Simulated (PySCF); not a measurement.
MnSe₂ (charge +1): frequency calculation

- system: MnSe₂, charge +1
- method: RKS-based PBE0, Mn def2-TZVP, Se def2-TZVP; non-relativistic Hamiltonian; density fitting (PySCF 2.14.0)

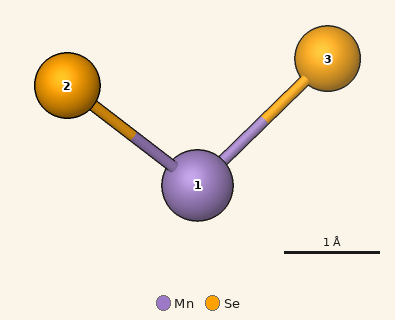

The input geometry (ball-and-stick view, seen at a tilt; atoms are numbered from 1 in the order of the input). Sticks mark near contacts. Bond lengths as drawn: Mn–Se 2.04 Å.

**Summary**

- outcome: converged
- total energy: −5952.954305 hartree
- HOMO: −12.78 eV
- LUMO: −9.87 eV
- zero-point energy: 0.002486 hartree
- wavenumbers, lowest and highest: 141 and 501 cm⁻¹
- hardware: 4 threads of Arm Neoverse V1, 24 GiB of memory available, shared host
- wall time: 66 s (CPU time 3 min)
- peak memory: 1.2 GiB

**Input file**
```python
from pyscf import gto, scf, dft
mol = gto.M(atom='''
Mn    -0.898916    -0.000000     0.000000
Se     0.309365     1.646946     0.000000
Se     0.309365    -1.646946     0.000000''',
    basis={'Mn': 'def2-TZVP', 'Se': 'def2-TZVP'},
    charge=1, spin=0)
mf = dft.RKS(mol, xc='PBE0')
mf.grids.atom_grid = (75, 302)
aux = {'Mn': 'def2-universal-JKFIT', 'Se': 'def2-universal-JKFIT'}
mf = mf.density_fit(auxbasis=aux)
mf.conv_tol = 1e-09
mf.diis_space = 10
mf.max_cycle = 60
mf.verbose = 4
mf.kernel()
```

The script is an equivalent of the set-up of the self-consistent field. The run itself was carried out by a driver, which started from the orbitals of the step before it where there was one and computed the further properties.

Command:
```bash
OMP_NUM_THREADS=4 python axn.py task.json out
```

**The program's output**
```
init E= -5952.95430493426
  HOMO = -0.469560246204831  LUMO = -0.362574985811486  gap/eV = 2.91122
cycle= 1 E= -5952.95430492703  delta_E= 7.23e-09  |g|= 0.000232  |ddm|= 7.96e-05
  HOMO = -0.46956293286176  LUMO = -0.362623959454727  gap/eV = 2.90996
cycle= 2 E= -5952.95430423701  delta_E= 6.9e-07  |g|= 0.00227  |ddm|= 0.000775
  HOMO = -0.469560509705289  LUMO = -0.362579519645016  gap/eV = 2.91110
cycle= 3 E= -5952.95430493435  delta_E= -6.97e-07  |g|= 3.63e-06  |ddm|= 0.000704
  HOMO = -0.469560512299047  LUMO = -0.362579535829165  gap/eV = 2.91110
cycle= 4 E= -5952.95430493434  delta_E= 1e-11  |g|= 1.44e-06  |ddm|= 3.64e-06
  HOMO = -0.469560537272068  LUMO = -0.362579791862909  gap/eV = 2.91109
Extra cycle  E= -5952.95430493435  delta_E= -1.09e-11  |g|= 1.11e-05  |ddm|= 5.77e-06
converged SCF energy = -5952.95430493435
```

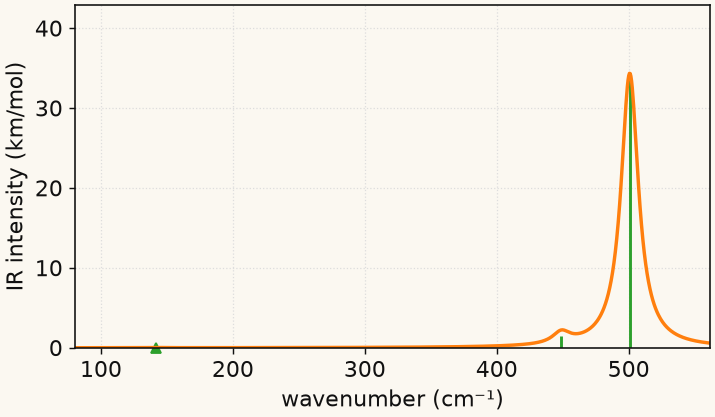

Harmonic infrared spectrum, unscaled: sticks (degenerate modes added up, dark ones marked on the axis) with a Lorentzian envelope of 16 cm⁻¹ full width, scaled to the tallest stick. 3 modes from 141 to 501 cm⁻¹, none imaginary. The strongest line is at 501 cm⁻¹ (34 km/mol). All modes, in cm⁻¹ (km/mol): 141 (0.0), 449 (1.4), 501 (34).
